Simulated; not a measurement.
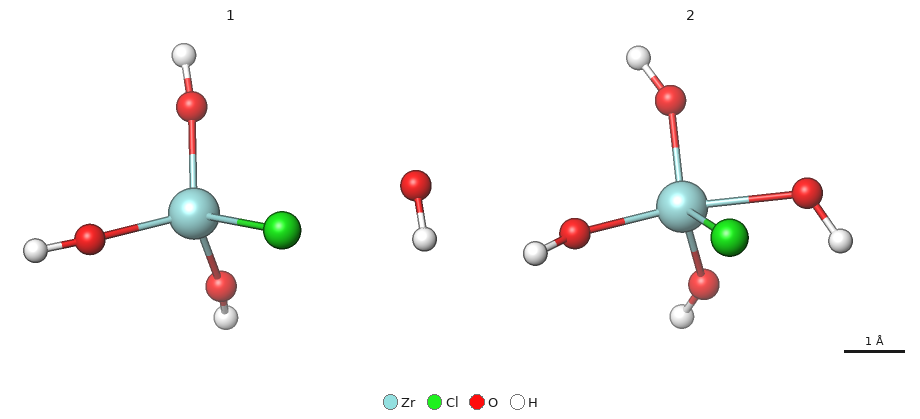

Two geometries of ZrH4O4Cl (multiplicity 2), drawn at one scale. One is the start of a relaxation, the other its converged end. The picture is a ball-and-stick view, seen face on.

Computed with an electronic-structure code, UKS PBE/def2-SVP. (collinear spin; force threshold 0.03 eV/Å; at most 50 steps)

### Which of the two is the end point?

Structure 2 is the relaxed one. The run was meant to prepare an end point of a later path (reaction) calculation, from a guessed geometry; whether the relaxed structure still is that end point isn't judged here. The largest move after the best rigid fit is that of an O atom, 1.16 Å. By element the largest moves are O 1.16 Å, H 0.83 Å, Zr 0.49 Å, Cl 0.46 Å. Near-neighbour distances that change, for instance: O–Zr 3.799 → 2.185 Å, H–Zr 4.010 → 2.786 Å, Cl–O 2.804 → 2.416 Å, Cl–Zr 2.499 → 2.606 Å. New bonds form, among them: O–Zr (3.80 → 2.19 Å). Bond angles that change, for instance: Zr–O–H 168.0° → 146.1°, Zr–O–H 171.8° → 151.6°, Zr–O–H 174.5° → 154.6°. Over 16 accepted moves (18 points after the start) the energy falls by 103.6 kJ/mol. The largest force component goes from 0.68 to 0.012 eV/Å. The line search rejected the trial steps at points 10, 13 of the run, counted from 0. The run took 56 s on 4 threads of Arm Neoverse V2, with other jobs on the host, peak memory 0.27 GiB.

Limits of the set-up: the start holds two separate molecules, 2.6 Å apart at their closest, whose relative position is a soft coordinate and is computed without a dispersion correction.
